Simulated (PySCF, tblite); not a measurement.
# C6H10GeSe: geometry, infrared bands and NMR shifts

What infrared bands and NMR shifts should C6H10GeSe (`[GeH3][Se]/C=C1/C=CCC1`) show?

The runs use tblite 0.8.0 and PySCF 2.14.0, with density-fitted response routines of our own; the level of theory stands in each step. All values are computed, except where a source is named. Atoms count from 0, in the outputs and in this text.

**1. The starting structure**

18 atoms, charge 0, multiplicity 1; geometry from: force field or distance geometry start.

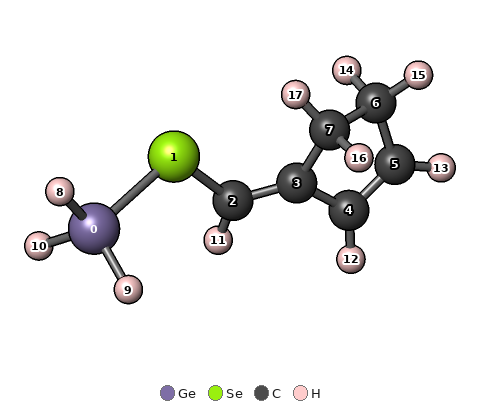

As it starts; germanium purple, selenium green, carbon dark grey, hydrogen pink, atoms numbered.

**2. Optimising the geometry with GFN2-xTB**

What the job is given:

```
{"job": {"kind": "relax", "xc": "GFN2-xTB", "basis": "xTB"}, "charge": 0, "multiplicity": 1}
Ge     4.125700    -0.012400    -0.145100
Se     1.931200     0.444800     0.606200
C      0.648900    -0.774200    -0.104500
C     -0.565000    -0.320100    -0.441900
C     -1.673500    -1.095600    -0.985200
C     -2.794100    -0.473200    -0.661900
C     -2.509000     0.751100     0.139300
C     -1.094700     1.078200    -0.307900
H      5.010000     1.215100     0.223400
H      4.129800    -0.138900    -1.674000
H      4.749800    -1.236400     0.574400
H      0.845100    -1.834500    -0.267300
H     -1.610000    -2.003400    -1.564700
H     -3.816300    -0.763200    -0.910000
H     -2.491500     0.468500     1.234800
H     -3.236900     1.568100    -0.021900
H     -1.124400     1.450000    -1.351900
H     -0.533800     1.682500     0.381800
```

Run with:

```sh
> OMP_NUM_THREADS=1 python probes_run.py task.json out
```

This one command runs all jobs of the session in turn.

What it wrote:

```text
step      E/eV     max force
  0    -626.01942    1.318
  1    -626.09760    0.879
  2    -626.14864    0.721
  3    -626.20211    0.651
  4    -626.23490    0.323
  5    -626.25173    0.305
  6    -626.27413    0.327
  7    -626.28944    0.292
  8    -626.30294    0.277
  9    -626.31462    0.234
 10    -626.32725    0.317
 11    -626.33904    0.270
 12    -626.35000    0.264
 13    -626.36070    0.242
 14    -626.37195    0.311
 15    -626.38285    0.281
 16    -626.39242    0.198
 17    -626.40087    0.227
 18    -626.41016    0.240
 19    -626.42176    0.289
 20    -626.43539    0.318
 21    -626.44813    0.263
 22    -626.45689    0.229
 23    -626.46263    0.209
 24    -626.46822    0.195
 25    -626.47481    0.205
 26    -626.48292    0.260
 27    -626.49249    0.274
 28    -626.50235    0.216
 29    -626.51151    0.208
 30    -626.52027    0.263
 31    -626.52893    0.278
 32    -626.53621    0.235
 33    -626.53961    0.345
 34    -626.54831    0.188
 35    -626.55326    0.134
 36    -626.55869    0.159
 37    -626.56292    0.166
 38    -626.56793    0.185
 39    -626.57420    0.197
 40    -626.58277    0.238
 41    -626.59145    0.269
 42    -626.59958    0.209
 43    -626.60546    0.145
 44    -626.60942    0.126
 45    -626.61293    0.180
 46    -626.61667    0.161
 47    -626.62018    0.121
 48    -626.62248    0.090
 49    -626.62381    0.091
 50    -626.62532    0.080
 51    -626.62638    0.066
 52    -626.62703    0.048
 53    -626.62739    0.041
 54    -626.62766    0.044
 55    -626.62787    0.035
 56    -626.62806    0.038
 57    -626.62825    0.048
 58    -626.62846    0.048
 59    -626.62866    0.038
 60    -626.62882    0.033
 61    -626.62895    0.028
 62    -626.62906    0.028
 63    -626.62917    0.026
 64    -626.62926    0.025
 65    -626.62932    0.021
 66    -626.62937    0.018
 67    -626.62941    0.018
 68    -626.62946    0.022
 69    -626.62951    0.018
 70    -626.62957    0.020
 71    -626.62962    0.019
 72    -626.62969    0.022
 73    -626.62975    0.022
 74    -626.62981    0.019
 75    -626.62986    0.016
 76    -626.62988    0.011
 77    -626.62990    0.012
 78    -626.62992    0.012
 79    -626.62995    0.018
 80    -626.62999    0.016
 81    -626.63003    0.013
 82    -626.63006    0.011
 83    -626.63008    0.011
 84    -626.63010    0.012
 85    -626.63013    0.014
 86    -626.63017    0.016
 87    -626.63022    0.013
 88    -626.63025    0.012
 89    -626.63027    0.010
 90    -626.63030    0.013
 91    -626.63035    0.017
 92    -626.63040    0.016
 93    -626.63046    0.016
 94    -626.63050    0.014
 95    -626.63054    0.016
 96    -626.63061    0.022
 97    -626.63069    0.027
 98    -626.63077    0.026
 99    -626.63084    0.026
100    -626.63090    0.021
101    -626.63095    0.016
102    -626.63100    0.020
103    -626.63103    0.013
104    -626.63106    0.014
105    -626.63109    0.014
106    -626.63112    0.017
107    -626.63115    0.018
108    -626.63118    0.011
109    -626.63120    0.012
110    -626.63123    0.012
111    -626.63126    0.016
112    -626.63129    0.012
113    -626.63131    0.008
```

Relaxation path: (not every step is listed)

| step | energy from step 0 (eV) | largest force (eV/Å) |
| --- | --- | --- |
| 0 | 0.0000 | 1.3178 |
| 1 | -0.0782 | 0.8790 |
| 2 | -0.1292 | 0.7210 |
| 3 | -0.1827 | 0.6506 |
| 4 | -0.2155 | 0.3235 |
| 5 | -0.2323 | 0.3048 |
| 6 | -0.2547 | 0.3272 |
| 7 | -0.2700 | 0.2922 |
| 8 | -0.2835 | 0.2771 |
| 18 | -0.3907 | 0.2397 |
| 28 | -0.4829 | 0.2158 |
| 38 | -0.5485 | 0.1852 |
| 48 | -0.6031 | 0.0901 |
| 58 | -0.6090 | 0.0482 |
| 68 | -0.6100 | 0.0218 |
| 78 | -0.6105 | 0.0124 |
| 88 | -0.6108 | 0.0116 |
| 98 | -0.6114 | 0.0264 |
| 108 | -0.6118 | 0.0114 |
| 109 | -0.6118 | 0.0120 |
| 110 | -0.6118 | 0.0123 |
| 111 | -0.6118 | 0.0158 |
| 112 | -0.6119 | 0.0123 |
| 113 | -0.6119 | 0.0083 |

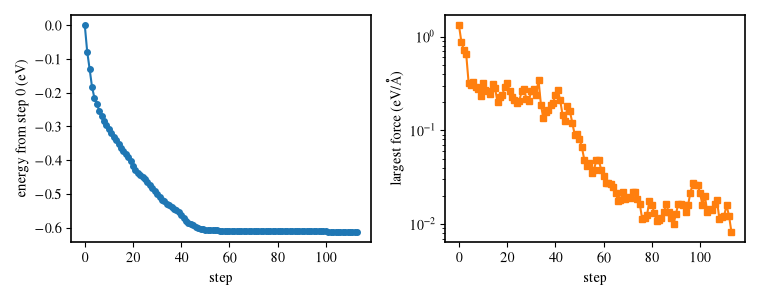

Energy and force, step by step.

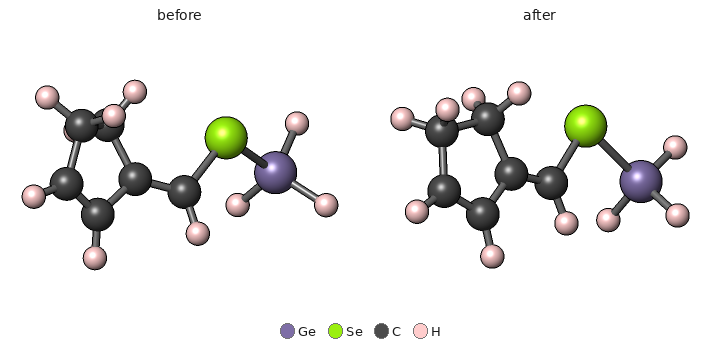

The geometry before (left) and after (right).

Distances of close pairs at the start and the end, largest changes first:

| bond | before (Å) | after (Å) | change (Å) |
| --- | --- | --- | --- |
| Ge0–H8 | 1.557 | 1.497 | -0.060 |
| Ge0–Se1 | 2.364 | 2.316 | -0.048 |
| Ge0–H10 | 1.551 | 1.505 | -0.046 |
| C6–H14 | 1.131 | 1.092 | -0.039 |
| Ge0–H9 | 1.534 | 1.505 | -0.029 |
| C6–C7 | 1.519 | 1.537 | +0.018 |
| C7–H17 | 1.075 | 1.092 | +0.017 |
| C7–H16 | 1.109 | 1.092 | -0.016 |

The final coordinates are the input of the step that follows.

**3. Infrared spectrum with GFN2-xTB**

What the job is given:

```
{"job": {"kind": "ir", "xc": "GFN2-xTB", "basis": "xTB"}, "charge": 0, "multiplicity": 1}
Ge     4.002522    -0.141459    -0.308551
Se     2.063761     1.005526     0.228929
C      0.849546    -0.356441    -0.334540
C     -0.473522    -0.188803    -0.319632
C     -1.469109    -1.154564    -0.730620
C     -2.696978    -0.646818    -0.618914
C     -2.684491     0.760176    -0.109521
C     -1.194758     1.056259     0.125297
H      5.192082     0.696910     0.041946
H      4.056938    -0.466396    -1.776941
H      4.089565    -1.448344     0.433401
H      1.305625    -1.280055    -0.664599
H     -1.215463    -2.141332    -1.076107
H     -3.616579    -1.151098    -0.860290
H     -3.272378     0.850997     0.806314
H     -3.125571     1.437629    -0.844524
H     -0.844564     1.919439    -0.444922
H     -0.975387     1.254693     1.176857
```

What it wrote:

```text
mode    cm-1     km/mol
  1     -11.3      0.16
  2      28.3      0.27
  3      61.8      0.12
  4      83.8      0.02
  5     123.4      0.36
  6     158.3      0.04
  7     269.2      9.54
  8     306.3      1.80
  9     325.1      0.03
 10     456.1     41.65
 11     457.6     42.78
 12     493.5      8.07
 13     621.1      9.72
 14     677.0     36.75
 15     702.4      9.04
 16     740.0    812.49
 17     753.8      5.44
 18     769.5     22.24
 19     819.2    142.90
 20     834.2      0.24
 21     848.1    145.59
 22     880.4      1.09
 23     902.5      1.98
 24     983.3     14.85
 25    1001.5      0.23
 26    1062.3      5.33
 27    1107.6      2.93
 28    1117.5      0.13
 29    1136.2     17.55
 30    1179.1      0.15
 31    1237.6     12.22
 32    1252.3     10.63
 33    1296.6     15.36
 34    1315.6     11.39
 35    1447.9      2.23
 36    1471.0      7.69
 37    1626.9     11.70
 38    1650.0     18.30
 39    1901.2    152.97
 40    1977.6    480.72
 41    2036.7    415.02
 42    2943.6      1.22
 43    2959.5     46.57
 44    2973.0     36.71
 45    2980.3     27.82
 46    3022.2     16.15
 47    3115.0     14.35
 48    3131.0     55.55
```

The strongest bands and the atoms that carry them (share of the mass-weighted mode):

| cm⁻¹ | km/mol | atoms |
| --- | --- | --- |
| 740 | 812.5 | H8 36 %, H10 30 %, H9 29 % |
| 819 | 142.9 | H8 56 %, H10 22 %, H9 20 % |
| 848 | 145.6 | H9 46 %, H10 44 % |
| 1901 | 153.0 | H10 44 %, H9 39 %, H8 16 % |
| 1978 | 480.7 | H9 51 %, H10 47 % |
| 2037 | 415.0 | H8 83 % |
| 2960 | 46.6 | H17 30 %, H15 26 %, H16 22 %, H14 12 % |
| 3131 | 55.5 | H12 60 %, H13 31 % |

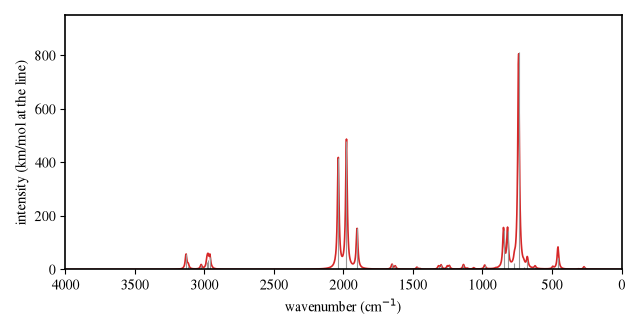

The infrared spectrum from these modes, unscaled. Lines are broadened to a width of 14 cm⁻¹ (Lorentzian).

**4. Nuclear shieldings: PBE0/pcSseg-1**

The job, as its differences from that of step 3:

```diff
@@ -1,2 +1,2 @@
-{"job": {"kind": "ir", "xc": "GFN2-xTB", "basis": "xTB"}, "charge": 0, "multiplicity": 1}
+{"job": {"kind": "nmr", "xc": "PBE0", "basis": "pcSseg-1"}, "charge": 0, "multiplicity": 1}
 Ge     4.002522    -0.141459    -0.308551
```

Level: GIAO PBE0/pcSseg-1 NMR shielding, non-relativistic, gas phase.

What it wrote:

```text
coarse grid: 70552 points
cycle   1  E = -4711.7738801063  dE = -5.473e-01  |g| = 1.112e+00  |ddm| = 4.300e+00
cycle   2  E = -4711.7444699591  dE =  2.941e-02  |g| = 1.002e+00  |ddm| = 1.193e+00
cycle   3  E = -4711.8481884528  dE = -1.037e-01  |g| = 2.015e-01  |ddm| = 8.859e-01
cycle   4  E = -4711.8552149840  dE = -7.027e-03  |g| = 7.833e-02  |ddm| = 2.841e-01
cycle   5  E = -4711.8566526826  dE = -1.438e-03  |g| = 1.957e-02  |ddm| = 8.586e-02
cycle   6  E = -4711.8567246037  dE = -7.192e-05  |g| = 4.706e-03  |ddm| = 1.857e-02
cycle   7  E = -4711.8567295432  dE = -4.940e-06  |g| = 2.135e-03  |ddm| = 7.076e-03
final grid: 147080 points
cycle   8  E = -4711.8566739543  dE =  3.155e-06  |g| = 4.007e-03  |ddm| = 6.715e-03
cycle   9  E = -4711.8566607444  dE =  1.321e-05  |g| = 7.966e-03  |ddm| = 1.221e-02
cycle  10  E = -4711.8566783069  dE = -1.756e-05  |g| = 3.923e-04  |ddm| = 8.139e-03
cycle  11  E = -4711.8566783344  dE = -2.749e-08  |g| = 5.512e-05  |ddm| = 3.630e-04
cycle  12  E = -4711.8566783352  dE = -8.113e-10  |g| = 1.275e-05  |ddm| = 7.232e-05
converged SCF energy = -4711.8566783352

GIAO shielding tensors (ppm)
atom      isotropic    diamagn.    paramagn.     s11        s22        s33       span
  0 Ge    1516.453    2754.445   -1237.992   1404.485   1469.578   1675.295    270.810
  1 Se    1952.931    3000.245   -1047.315   1473.520   1841.414   2543.859   1070.339
  2 C       67.630     255.512    -187.882    -18.831     86.725    134.995    153.826
  3 C       28.686     257.319    -228.633    -70.529     38.646    117.941    188.470
  4 C       47.072     248.777    -201.705    -50.486     57.042    134.658    185.144
  5 C       39.921     256.996    -217.074    -61.168     42.712    138.220    199.387
  6 C      150.582     249.548     -98.966    131.645    152.085    168.015     36.370
  7 C      155.511     245.986     -90.476    138.996    154.791    172.745     33.748
  8 H       27.416      27.817      -0.400     20.301     22.002     39.946     19.645
  9 H       27.155      28.278      -1.124     19.675     22.509     39.280     19.605
 10 H       27.137      28.419      -1.282     19.704     22.457     39.250     19.547
 11 H       25.824      34.911      -9.087     19.446     25.634     32.392     12.946
 12 H       25.410      31.884      -6.475     23.827     24.611     27.791      3.963
 13 H       25.401      30.403      -5.002     24.097     25.465     26.643      2.546
 14 H       28.972      28.665       0.308     24.106     27.376     35.435     11.329
 15 H       28.946      28.425       0.521     24.087     27.361     35.390     11.303
 16 H       29.170      30.295      -1.125     22.966     31.612     32.931      9.965
 17 H       29.240      30.470      -1.230     23.003     31.311     33.407     10.404
```

It took 2.5 min on 1 thread of Intel Xeon at 2.50GHz, shared host; peak memory 1.1 GiB.

The references, computed at this level on geometries of the same kind, shield at (ppm): ¹H TMS 31.72, ¹³C TMS 186.9, ⁷⁷Se Me2Se 1758, ⁷³Ge GeMe4 1331. Their shielding less the atom's gives the shift. The references are single molecules in the gas phase. Atoms listed in one row are averaged.

| atoms | environment | σ (ppm) | δ (ppm) |
| --- | --- | --- | --- |
| C3 | fully substituted alkene carbon | 28.7 | 158.2 |
| C5 | alkene CH | 39.9 | 147.0 |
| C4 | alkene CH | 47.1 | 139.9 |
| C2 | alkene CH | 67.6 | 119.3 |
| C6 | allylic sp3 CH2 | 150.6 | 36.3 |
| C7 | allylic sp3 CH2 | 155.5 | 31.4 |
| H13 | hydrogen on an alkene CH | 25.40 | 6.32 |
| H12 | hydrogen on an alkene CH | 25.41 | 6.31 |
| H11 | hydrogen on an alkene CH | 25.82 | 5.89 |
| H8, H9, H10 | hydrogen on a germanium bonded to Se | 27.24 | 4.48 |
| H14, H15 | hydrogen on an allylic sp3 CH2 | 28.96 | 2.76 |
| H16, H17 | hydrogen on an allylic sp3 CH2 | 29.21 | 2.51 |
| Ge0 | germanium bonded to Se, 3 H | 1516 | -185 |
| Se1 | selenium bonded to C, Ge | 1953 | -195 |

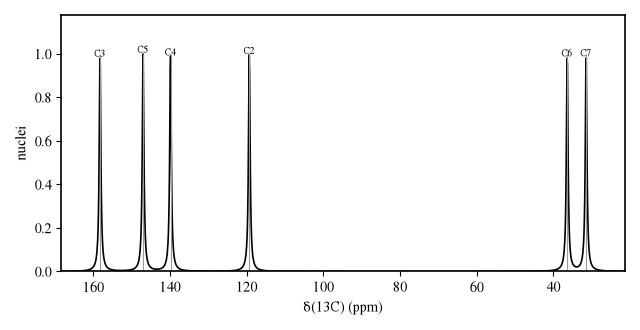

¹³C lines at the computed shifts, without couplings. Lines are broadened to a width of 0.51 ppm (Lorentzian).

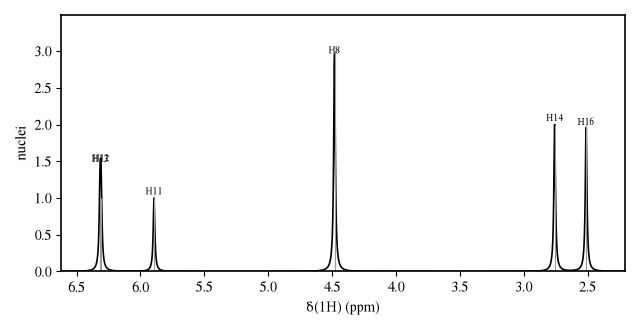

¹H lines at the computed shifts, without couplings. Lines are broadened to a width of 0.02 ppm (Lorentzian).

The run also stored atomic charges by several schemes (e):

| atoms | Mulliken | IAO | Hirshfeld | ESP fit |
| --- | --- | --- | --- | --- |
| Ge0 | 0.23 | 0.38 | 0.26 | 0.23 |
| Se1 | -0.23 | -0.02 | -0.02 | -0.12 |
| C2 | -0.18 | -0.32 | -0.10 | -0.70 |
| C3 | -0.26 | 0.01 | -0.01 | 0.57 |
| C4 | 0.02 | -0.16 | -0.06 | -0.56 |
| C5 | -0.16 | -0.14 | -0.04 | 0.04 |
| C6 | -0.16 | -0.27 | -0.07 | -0.30 |
| C7 | -0.12 | -0.28 | -0.07 | -0.09 |

IAO charges:

Ge0 0.38; Se1 -0.02; C2 -0.32; C3 0.01; C4 -0.16; C5 -0.14; C6 -0.27; C7 -0.28; H8 -0.07; H9 -0.09; H10 -0.09; H11 0.15; H12 0.15; H13 0.15; H14 0.15; H15 0.15; H16 0.15; H17 0.15

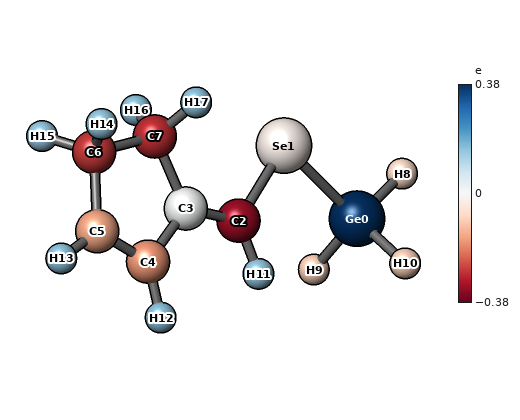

IAO charges, as colours on the atoms.

Mayer bond orders: Ge0–Se1 0.96, Se1–C2 1.05, C2–C3 1.72, C3–C4 1.09, C4–C5 1.77, C5–C6 1.06, C6–C7 1.03, C7–C3 1.03.

Ring of atoms C3, C4, C5, C6, C7: NICS(0) -0.4, NICS(1) -2.9, NICS(1)zz -2.1 ppm (means of both faces).

**5. Results**

| quantity | value |
| --- | --- |
| strongest single infrared mode (GFN2-xTB) | 740 cm⁻¹, 812 km/mol |
| zero-point energy (GFN2-xTB) | 81.8 kcal/mol |
| ¹³C shifts against TMS (PBE0/pcSseg-1) | 158.2, 147.0, 139.9, 119.3, 36.3, 31.4 ppm |
| ¹H shifts against TMS (PBE0/pcSseg-1, means over atoms taken as alike) | 6.32, 6.31, 5.89, 4.48, 2.76, 2.51 ppm |
| ⁷³Ge shifts against GeMe4 (PBE0/pcSseg-1) | -185 ppm |
| ⁷⁷Se shifts against Me2Se (PBE0/pcSseg-1) | -195 ppm |

The optimisation took 113 steps and gained 0.612 eV; among the close pairs (by a distance rule), Ge0–H8 changed most, from 1.557 to 1.497 Å. The lowest mode is slightly imaginary (11i cm⁻¹), a soft motion within the noise of the Hessian, so the minimum is not strictly shown. The strongest single mode, at 740 cm⁻¹, has its largest shares on H8, H10 and H9 (the list is cut at 3 atoms). Unscaled tight-binding wavenumbers are off by several per cent, some by more. Its intensities can rank the bands wrongly. At PBE0/pcSseg-1: The widest tensor belongs to Se1: span 1070 ppm, with a paramagnetic part of -1047 ppm. Spin-orbit coupling is left out, which matters for shieldings and couplings at and beside the heavy atoms.
